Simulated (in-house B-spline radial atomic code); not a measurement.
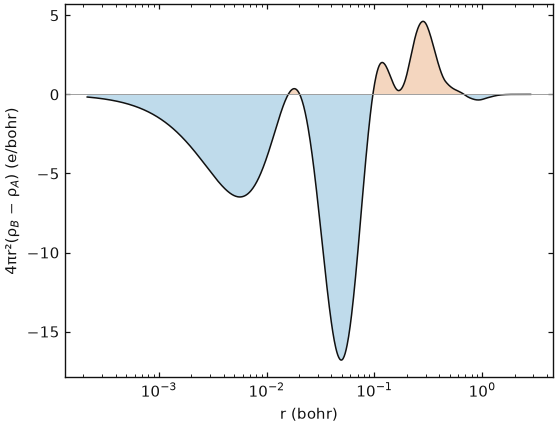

U¹⁸⁺ (Z = 92, 74 electrons) was computed in two configurations: [Ar] 3d10 4s2 4p5 4d10 4f14 5s2 5p6 5d7 (4p1/2: 2, 4p3/2: 3, 5d3/2: 2.8, 5d5/2: 4.2); [He] 2s1 2p6 3s2 3p6 3d10 4s2 4p6 4d10 4f14 5s2 5p6 5d7 (open shells shared over both j by 2j + 1). The calculation used an in-house B-spline radial code at this level: Dirac-Hartree-Fock, average of configuration, Fermi nucleus, basis-set limit.

The plot shows the radial density of run B less that of run A; on the logarithmic r axis, areas aren't charges.

Assign A and B and describe the change of the density.

Answer. A is [Ar] 3d10 4s2 4p5 4d10 4f14 5s2 5p6 5d7 (4p1/2: 2, 4p3/2: 3, 5d3/2: 2.8, 5d5/2: 4.2); B is [He] 2s1 2p6 3s2 3p6 3d10 4s2 4p6 4d10 4f14 5s2 5p6 5d7 (open shells shared over both j by 2j + 1). B holds 0.92 electrons more than A where the difference is positive (most at r = 0.28 bohr) and 0.92 electrons fewer where it is negative (most at r = 0.049 bohr), with no net change. The energy of B less that of A is 20.82 keV.

Time and hardware: two timed runs behind this took 1.1 s of wall time each, on one thread (processor not recorded).
